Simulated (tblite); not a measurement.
# Geometry relaxation, with input and output: C$_{6}$H$_{13}$PS (part 1 of 3)

The run: geometry relaxation of C$_{6}$H$_{13}$PS. Method and program: GFN2-xTB geometry optimisation, gas phase (tblite 0.8.0).

It belongs to a series of runs on one base structure; here: tBu replaced by C2H5.

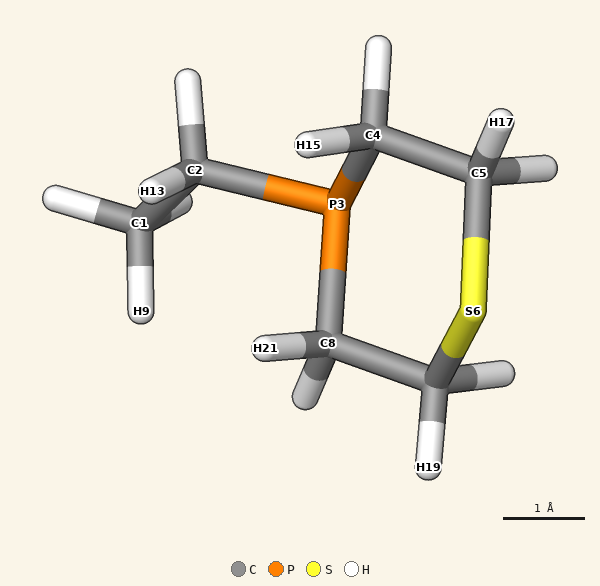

**Figure 1.** The starting structure (stick view, seen at a tilt; atoms are numbered from 1 in the order of the input). Bond lengths as drawn: C–C 1.52 to 1.54 Å, C–H 1.09 to 1.11 Å, C–P 1.83 to 1.86 Å and C–S 1.83 to 1.84 Å.

Key numbers

- outcome: converged
- total energy: −686.7490 eV
- hardware: 1 CPU thread, shared host
- peak memory: 0.18 GiB

Input
```
{"job": {"kind": "relax", "xc": "GFN2-xTB", "basis": "xTB"}, "charge": 0, "multiplicity": 1}
C      3.001300     0.153100    -0.060400
C      1.776800    -0.680800     0.297000
P      0.337000    -0.330900    -0.769700
C     -0.942900    -1.400600     0.027900
C     -2.366400    -1.055400    -0.383300
S     -2.930500     0.560000     0.261000
C     -1.659300     1.648800    -0.495000
C     -0.230100     1.294600    -0.061100
H      2.803100     1.222000     0.076200
H      3.837200    -0.111700     0.583400
H      3.290800    -0.006400    -1.102300
H      2.036500    -1.747700     0.200600
H      1.521400    -0.520000     1.369200
H     -0.725000    -2.443300    -0.258600
H     -0.853600    -1.352000     1.129900
H     -2.476800    -1.048300    -1.468800
H     -3.053200    -1.807100     0.002600
H     -1.778800     1.614000    -1.580300
H     -1.885300     2.670600    -0.161300
H      0.450300     2.069100    -0.422100
H     -0.161400     1.288800     1.032300
```

The first line tells a small driver script what to run in tblite; the rest is the geometry in Å.

Run as:
```bash
OMP_NUM_THREADS=1 python <driver script> task.json out
```

Log
```
step      E/eV     max force
  0    -686.67173    1.203
  1    -686.71131    0.405
  2    -686.72095    0.215
  3    -686.72730    0.254
  4    -686.73310    0.222
  5    -686.73726    0.181
  6    -686.73996    0.135
  7    -686.74154    0.091
  8    -686.74269    0.100
  9    -686.74353    0.093
 10    -686.74420    0.061
 11    -686.74488    0.094
 12    -686.74569    0.092
 13    -686.74660    0.086
 14    -686.74737    0.070
 15    -686.74787    0.046
 16    -686.74815    0.043
 17    -686.74833    0.023
 18    -686.74845    0.024
 19    -686.74854    0.019
 20    -686.74862    0.017
 21    -686.74868    0.016
 22    -686.74873    0.018
 23    -686.74878    0.017
 24    -686.74881    0.016
 25    -686.74884    0.010
 26    -686.74888    0.012
 27    -686.74892    0.016
 28    -686.74896    0.015
 29    -686.74899    0.010
```

Trajectory as extended XYZ (Å, eV, eV/Å), 30 frames, from step=0 to step=29
```
21
Properties=species:S:1:pos:R:3:forces:R:3 step=0 energy=-686.67173
C     3.0013    0.1531   -0.0604   -0.0370   0.2890  -0.1260
C     1.7768   -0.6808    0.2970    0.4190  -0.2820   1.0920
P     0.3370   -0.3309   -0.7697   -0.4100   0.2860  -0.9390
C    -0.9429   -1.4006    0.0279   -0.0070  -0.3680   0.6570
C    -2.3664   -1.0554   -0.3833    0.1680  -0.0260  -0.1750
S    -2.9305    0.5600    0.2610    0.3500   0.0230  -0.1060
C    -1.6593    1.6488   -0.4950    0.2940   0.0740   0.1750
C    -0.2301    1.2946   -0.0611   -0.2950   0.0260   0.0990
H     2.8031    1.2220    0.0762    0.0060  -0.2160  -0.0500
H     3.8372   -0.1117    0.5834    0.0270  -0.0390  -0.0410
H     3.2908   -0.0064   -1.1023   -0.0480   0.0010   0.1680
H     2.0365   -1.7477    0.2006   -0.1550   0.1810  -0.1060
H     1.5214   -0.5200    1.3692    0.0310  -0.0220  -0.4300
H    -0.7250   -2.4433   -0.2586   -0.0820   0.2110  -0.0270
H    -0.8536   -1.3520    1.1299   -0.0340   0.0690  -0.2560
H    -2.4768   -1.0483   -1.4688    0.0840   0.1380  -0.0650
H    -3.0532   -1.8071    0.0026   -0.1230   0.1170   0.1680
H    -1.7788    1.6140   -1.5803    0.0470  -0.1330   0.0570
H    -1.8853    2.6706   -0.1613   -0.1450  -0.2950   0.0000
H     0.4503    2.0691   -0.4221   -0.0100   0.0530  -0.1110
H    -0.1614    1.2888    1.0323   -0.0790  -0.0890   0.0160
21
Properties=species:S:1:pos:R:3:forces:R:3 step=1 energy=-686.71131
C     3.0008    0.1572   -0.0622    0.0080  -0.0230   0.1110
C     1.7828   -0.6848    0.3126    0.1450   0.0060   0.1410
P     0.3312   -0.3268   -0.7831   -0.1410   0.0720  -0.3730
C    -0.9430   -1.4058    0.0373   -0.0200  -0.1010   0.1020
C    -2.3640   -1.0558   -0.3858    0.1110  -0.0890  -0.0020
S    -2.9255    0.5604    0.2595    0.2890  -0.0040  -0.0700
C    -1.6551    1.6499   -0.4925    0.1310  -0.0010   0.0220
C    -0.2343    1.2950   -0.0597   -0.0590   0.0680   0.0210
H     2.8032    1.2189    0.0755   -0.0360  -0.0250  -0.0260
H     3.8376   -0.1122    0.5828    0.0150   0.0170  -0.0860
H     3.2901   -0.0064   -1.0999   -0.0530  -0.0190   0.0740
H     2.0342   -1.7451    0.1991   -0.0860   0.0300  -0.0640
H     1.5219   -0.5203    1.3631   -0.0510   0.0350   0.0000
H    -0.7262   -2.4402   -0.2590   -0.0480   0.0640  -0.0190
H    -0.8541   -1.3510    1.1262   -0.0050   0.0750   0.0450
H    -2.4756   -1.0464   -1.4697    0.1060   0.1120  -0.0910
H    -3.0550   -1.8054    0.0050   -0.0840   0.1710   0.1090
H    -1.7781    1.6121   -1.5795    0.0700  -0.1160   0.1010
H    -1.8873    2.6664   -0.1614   -0.1540  -0.1650   0.0370
H     0.4501    2.0698   -0.4236   -0.0660  -0.0080  -0.0590
H    -0.1626    1.2875    1.0325   -0.0720  -0.0990   0.0250
21
Properties=species:S:1:pos:R:3:forces:R:3 step=2 energy=-686.72095
C     3.0009    0.1573   -0.0603    0.0020  -0.0350   0.0660
C     1.7864   -0.6852    0.3173   -0.0450   0.0630  -0.1420
P     0.3277   -0.3249   -0.7921   -0.0180   0.0000  -0.0770
C    -0.9434   -1.4085    0.0405    0.0220   0.0250  -0.0490
C    -2.3615   -1.0576   -0.3862    0.0560  -0.0480  -0.0210
S    -2.9193    0.5603    0.2580    0.2120  -0.0300  -0.0210
C    -1.6520    1.6500   -0.4917    0.0480  -0.0270  -0.0080
C    -0.2360    1.2964   -0.0591    0.0450   0.0170  -0.0060
H     2.8025    1.2180    0.0749   -0.0390   0.0070  -0.0090
H     3.8379   -0.1120    0.5811    0.0690   0.0140  -0.0400
H     3.2890   -0.0068   -1.0982   -0.0550  -0.0240   0.0640
H     2.0323   -1.7442    0.1976   -0.0600  -0.0110  -0.0450
H     1.5209   -0.5196    1.3623   -0.0730   0.0440   0.0840
H    -0.7273   -2.4386   -0.2594   -0.0220  -0.0250  -0.0160
H    -0.8543   -1.3494    1.1267    0.0100   0.0710   0.0940
H    -2.4734   -1.0439   -1.4716    0.1140   0.0810  -0.0380
H    -3.0568   -1.8018    0.0074   -0.0780   0.1610   0.0840
H    -1.7767    1.6096   -1.5774    0.0760  -0.1000   0.0580
H    -1.8906    2.6626   -0.1606   -0.1500  -0.0890   0.0500
H     0.4488    2.0698   -0.4250   -0.0530   0.0020  -0.0400
H    -0.1641    1.2854    1.0330   -0.0600  -0.0970   0.0110
21
Properties=species:S:1:pos:R:3:forces:R:3 step=3 energy=-686.72730
C     3.0009    0.1570   -0.0582   -0.0020  -0.0220   0.0320
C     1.7875   -0.6845    0.3179   -0.1590   0.0650  -0.1870
P     0.3251   -0.3236   -0.7992    0.0550  -0.0310   0.1060
C    -0.9431   -1.4096    0.0418    0.0540   0.0670  -0.0840
C    -2.3589   -1.0595   -0.3871    0.0170   0.0060  -0.0220
S    -2.9112    0.5597    0.2567    0.1140  -0.0500   0.0360
C    -1.6492    1.6495   -0.4913    0.0000  -0.0370  -0.0130
C    -0.2362    1.2974   -0.0589    0.0910  -0.0290  -0.0190
H     2.8014    1.2175    0.0743   -0.0340   0.0220   0.0050
H     3.8397   -0.1116    0.5794    0.0820   0.0110  -0.0070
H     3.2872   -0.0075   -1.0957   -0.0430  -0.0270   0.0290
H     2.0298   -1.7437    0.1958   -0.0500  -0.0120  -0.0330
H     1.5189   -0.5184    1.3632   -0.0700   0.0340   0.0390
H    -0.7283   -2.4381   -0.2600    0.0010  -0.0610  -0.0030
H    -0.8542   -1.3470    1.1285    0.0170   0.0610   0.0580
H    -2.4698   -1.0408   -1.4733    0.1080   0.0470  -0.0090
H    -3.0596   -1.7965    0.0107   -0.0610   0.1400   0.0510
H    -1.7742    1.6060   -1.5752    0.0760  -0.0800  -0.0020
H    -1.8956    2.6586   -0.1592   -0.1320  -0.0360   0.0490
H     0.4470    2.0699   -0.4266   -0.0230   0.0220  -0.0230
H    -0.1663    1.2822    1.0335   -0.0400  -0.0900  -0.0050
21
Properties=species:S:1:pos:R:3:forces:R:3 step=4 energy=-686.73310
C     3.0008    0.1567   -0.0557   -0.0180  -0.0070   0.0000
C     1.7857   -0.6828    0.3164   -0.1730   0.0340  -0.1260
P     0.3234   -0.3227   -0.8046    0.0920  -0.0400   0.1980
C    -0.9416   -1.4099    0.0423    0.0610   0.0520  -0.0680
C    -2.3560   -1.0610   -0.3886   -0.0010   0.0580  -0.0090
S    -2.9011    0.5580    0.2563   -0.0010  -0.0540   0.0980
C    -1.6461    1.6484   -0.4909   -0.0270  -0.0360  -0.0110
C    -0.2348    1.2976   -0.0589    0.0870  -0.0500  -0.0220
H     2.7996    1.2171    0.0739   -0.0210   0.0240   0.0190
H     3.8430   -0.1111    0.5776    0.0580   0.0080   0.0160
H     3.2846   -0.0087   -1.0927   -0.0250  -0.0260  -0.0130
H     2.0262   -1.7433    0.1933   -0.0520   0.0120  -0.0200
H     1.5157   -0.5166    1.3638   -0.0630   0.0160  -0.0400
H    -0.7294   -2.4387   -0.2606    0.0230  -0.0600   0.0190
H    -0.8537   -1.3434    1.1309    0.0220   0.0450  -0.0140
H    -2.4640   -1.0368   -1.4753    0.0890   0.0090   0.0080
H    -3.0636   -1.7884    0.0149   -0.0320   0.1070   0.0080
H    -1.7703    1.6009   -1.5731    0.0670  -0.0530  -0.0560
H    -1.9033    2.6536   -0.1568   -0.0930  -0.0050   0.0340
H     0.4450    2.0706   -0.4288    0.0160   0.0390   0.0000
H    -0.1692    1.2772    1.0339   -0.0100  -0.0730  -0.0200
21
Properties=species:S:1:pos:R:3:forces:R:3 step=5 energy=-686.73726
C     3.0004    0.1564   -0.0538   -0.0270   0.0030  -0.0210
C     1.7818   -0.6812    0.3138   -0.0890   0.0030  -0.0260
P     0.3234   -0.3225   -0.8060    0.0790  -0.0290   0.1600
C    -0.9394   -1.4096    0.0420    0.0370   0.0100  -0.0270
C    -2.3535   -1.0611   -0.3898    0.0030   0.0770   0.0080
S    -2.8932    0.5558    0.2578   -0.0720  -0.0340   0.1260
C    -1.6440    1.6470   -0.4907   -0.0340  -0.0290  -0.0080
C    -0.2325    1.2971   -0.0592    0.0430  -0.0320  -0.0160
H     2.7978    1.2172    0.0739   -0.0060   0.0130   0.0260
H     3.8464   -0.1105    0.5764    0.0050   0.0070   0.0170
H     3.2821   -0.0101   -1.0906   -0.0120  -0.0190  -0.0340
H     2.0223   -1.7424    0.1909   -0.0560   0.0290  -0.0120
H     1.5120   -0.5150    1.3632   -0.0600   0.0020  -0.0840
H    -0.7298   -2.4399   -0.2606    0.0360  -0.0350   0.0380
H    -0.8530   -1.3397    1.1322    0.0260   0.0280  -0.0650
H    -2.4578   -1.0335   -1.4768    0.0650  -0.0140   0.0140
H    -3.0672   -1.7801    0.0183   -0.0010   0.0710  -0.0300
H    -1.7660    1.5958   -1.5726    0.0510  -0.0320  -0.0700
H    -1.9109    2.6495   -0.1544   -0.0460  -0.0040   0.0090
H     0.4438    2.0719   -0.4305    0.0410   0.0380   0.0220
H    -0.1716    1.2719    1.0338    0.0190  -0.0520  -0.0250
21
Properties=species:S:1:pos:R:3:forces:R:3 step=6 energy=-686.73996
C     2.9996    0.1562   -0.0528   -0.0220   0.0080  -0.0290
C     1.7779   -0.6800    0.3118    0.0180  -0.0130   0.0490
P     0.3248   -0.3228   -0.8044    0.0330  -0.0060   0.0490
C    -0.9375   -1.4094    0.0413    0.0060  -0.0210   0.0060
C    -2.3517   -1.0598   -0.3904    0.0140   0.0660   0.0180
S    -2.8892    0.5537    0.2612   -0.0790  -0.0010   0.1100
C    -1.6432    1.6455   -0.4907   -0.0300  -0.0230  -0.0050
C    -0.2303    1.2963   -0.0597   -0.0080   0.0010  -0.0070
H     2.7966    1.2175    0.0744    0.0030  -0.0030   0.0240
H     3.8486   -0.1100    0.5758   -0.0460   0.0060   0.0070
H     3.2802   -0.0115   -1.0899   -0.0090  -0.0100  -0.0350
H     2.0186   -1.7413    0.1890   -0.0530   0.0230  -0.0070
H     1.5083   -0.5138    1.3612   -0.0590  -0.0030  -0.0740
H    -0.7294   -2.4413   -0.2599    0.0390  -0.0090   0.0460
H    -0.8520   -1.3367    1.1318    0.0270   0.0140  -0.0700
H    -2.4525   -1.0315   -1.4776    0.0420  -0.0150   0.0160
H    -3.0696   -1.7731    0.0200    0.0190   0.0350  -0.0520
H    -1.7622    1.5918   -1.5734    0.0310  -0.0200  -0.0470
H    -1.9168    2.6465   -0.1527   -0.0070  -0.0170  -0.0170
H     0.4437    2.0734   -0.4311    0.0430   0.0220   0.0390
H    -0.1728    1.2673    1.0333    0.0370  -0.0320  -0.0200
21
Properties=species:S:1:pos:R:3:forces:R:3 step=7 energy=-686.74154
C     2.9988    0.1561   -0.0527   -0.0110   0.0090  -0.0260
C     1.7761   -0.6795    0.3112    0.0670  -0.0120   0.0610
P     0.3263   -0.3232   -0.8024   -0.0060   0.0110  -0.0460
C    -0.9363   -1.4095    0.0408   -0.0080  -0.0240   0.0160
C    -2.3504   -1.0578   -0.3903    0.0190   0.0400   0.0200
S    -2.8885    0.5526    0.2651   -0.0450   0.0230   0.0700
C    -1.6434    1.6442   -0.4909   -0.0230  -0.0180  -0.0010
C    -0.2292    1.2959   -0.0601   -0.0350   0.0200  -0.0010
H     2.7959    1.2176    0.0751    0.0050  -0.0110   0.0160
H     3.8489   -0.1095    0.5756   -0.0650   0.0040  -0.0020
H     3.2790   -0.0124   -1.0902   -0.0100  -0.0020  -0.0250
H     2.0156   -1.7404    0.1879   -0.0410   0.0020  -0.0030
H     1.5051   -0.5132    1.3590   -0.0560   0.0000  -0.0310
H    -0.7284   -2.4423   -0.2586    0.0330   0.0030   0.0430
H    -0.8510   -1.3349    1.1304    0.0280   0.0070  -0.0420
H    -2.4488   -1.0308   -1.4777    0.0270  -0.0010   0.0150
H    -3.0705   -1.7687    0.0199    0.0240   0.0080  -0.0550
H    -1.7595    1.5893   -1.5747    0.0120  -0.0190  -0.0130
H    -1.9201    2.6446   -0.1521    0.0140  -0.0240  -0.0330
H     0.4444    2.0745   -0.4307    0.0300   0.0040   0.0460
H    -0.1727    1.2643    1.0326    0.0400  -0.0180  -0.0100
21
Properties=species:S:1:pos:R:3:forces:R:3 step=8 energy=-686.74269
C     2.9980    0.1562   -0.0533   -0.0010   0.0060  -0.0160
C     1.7759   -0.6793    0.3115    0.0560  -0.0040   0.0310
P     0.3273   -0.3234   -0.8015   -0.0260   0.0210  -0.0940
C    -0.9356   -1.4098    0.0404   -0.0060  -0.0080   0.0110
C    -2.3493   -1.0556   -0.3899    0.0150   0.0130   0.0160
S    -2.8891    0.5523    0.2693   -0.0010   0.0310   0.0240
C    -1.6442    1.6429   -0.4911   -0.0130  -0.0130   0.0040
C    -0.2290    1.2960   -0.0605   -0.0370   0.0190   0.0030
H     2.7956    1.2176    0.0760    0.0030  -0.0100   0.0070
H     3.8478   -0.1092    0.5755   -0.0570   0.0000  -0.0040
H     3.2779   -0.0130   -1.0909   -0.0130   0.0040  -0.0140
H     2.0128   -1.7399    0.1871   -0.0230  -0.0190   0.0020
H     1.5017   -0.5128    1.3571   -0.0470   0.0040   0.0120
H    -0.7270   -2.4430   -0.2568    0.0230   0.0060   0.0340
H    -0.8496   -1.3335    1.1288    0.0290   0.0040  -0.0020
H    -2.4457   -1.0303   -1.4773    0.0170   0.0190   0.0130
H    -3.0706   -1.7656    0.0186    0.0200  -0.0150  -0.0470
H    -1.7574    1.5872   -1.5759   -0.0060  -0.0230   0.0170
H    -1.9221    2.6429   -0.1524    0.0210  -0.0180  -0.0410
H     0.4456    2.0754   -0.4294    0.0110  -0.0100   0.0460
H    -0.1718    1.2618    1.0319    0.0350  -0.0090  -0.0010
```

The GFN2-xTB geometry optimisation behind this (21 atoms in its input) took 0.2 s on one thread of Arm Neoverse V2. The machine was shared with other jobs, which can slow a run.
